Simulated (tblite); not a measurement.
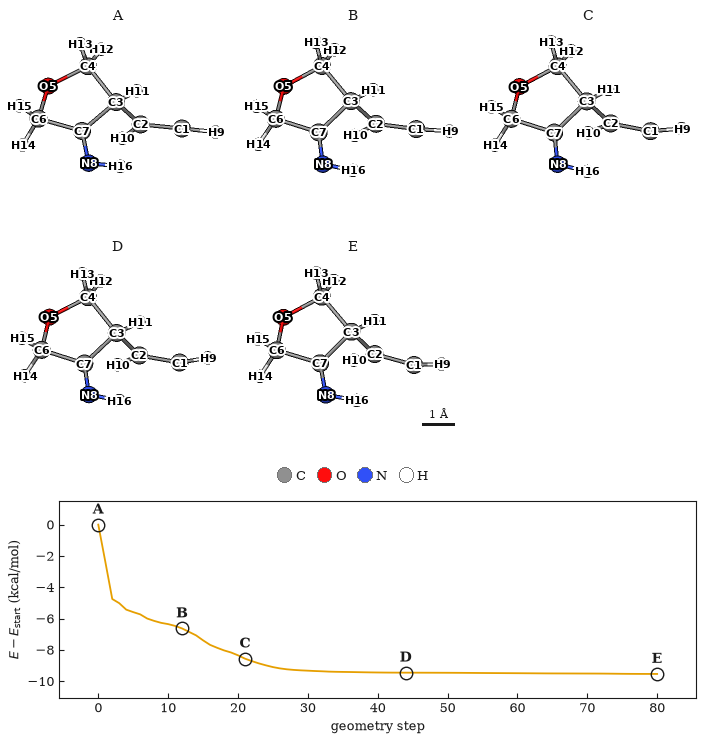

Frames of a relaxation of C6H8NO (multiplicity 2), marked on the history of the run. A ball-and-stick model, seen at a tilt.

All numbers below come from GFN2-xTB geometry optimisation, gas phase (tblite). 

Q: What happens along the run?

A: The atom that moves furthest after the best rigid fit is H9 (0.62 Å). By element the largest moves are H 0.62 Å, C 0.22 Å, N 0.08 Å, O 0.03 Å. Some distances before and after: C2–C3 1.485 → 1.538 Å, C7–N8 1.298 → 1.253 Å, C4–O5 1.455 → 1.412 Å, O5–C6 1.436 → 1.411 Å. Among the angles between lasting bonds that change: C2–C1–H9 179.6° → 140.5°, C3–C7–N8 124.9° → 130.7°, C3–C7–C6 112.0° → 106.3°. The energy falls by 9.53 kcal/mol in 80 geometry steps. The run took 0.36 s on 1 thread of Arm Neoverse V2 (shared host). From step 0 to 12: H16 moves most (0.18 Å), energy −6.63 kcal/mol. From step 12 to 21: H9 moves most (0.22 Å), energy −1.93 kcal/mol. From step 21 to 44: H9 moves most (0.22 Å), energy −0.89 kcal/mol. From step 44 to 80: H9 moves most (0.24 Å), energy −0.08 kcal/mol.

| step | E − E(0), kcal/mol |
| --- | --- |
| 0 | 0.00 |
| 1 | -2.35 |
| 2 | -4.75 |
| 3 | -5.02 |
| 4 | -5.43 |
| 5 | -5.59 |
| 6 | -5.73 |
| 7 | -6.00 |
| 8 | -6.15 |
| 9 | -6.27 |
| 10 | -6.35 |
| 14 | -7.07 |
| 17 | -7.86 |
| 21 | -8.56 |
| 25 | -9.10 |
| 28 | -9.28 |
| 32 | -9.36 |
| 36 | -9.41 |
| 39 | -9.44 |
| 43 | -9.45 |
| 47 | -9.46 |
| 51 | -9.46 |
| 54 | -9.47 |
| 58 | -9.48 |
| 62 | -9.49 |
| 65 | -9.50 |
| 69 | -9.51 |
| 73 | -9.52 |
| 76 | -9.53 |
| 80 | -9.53 |
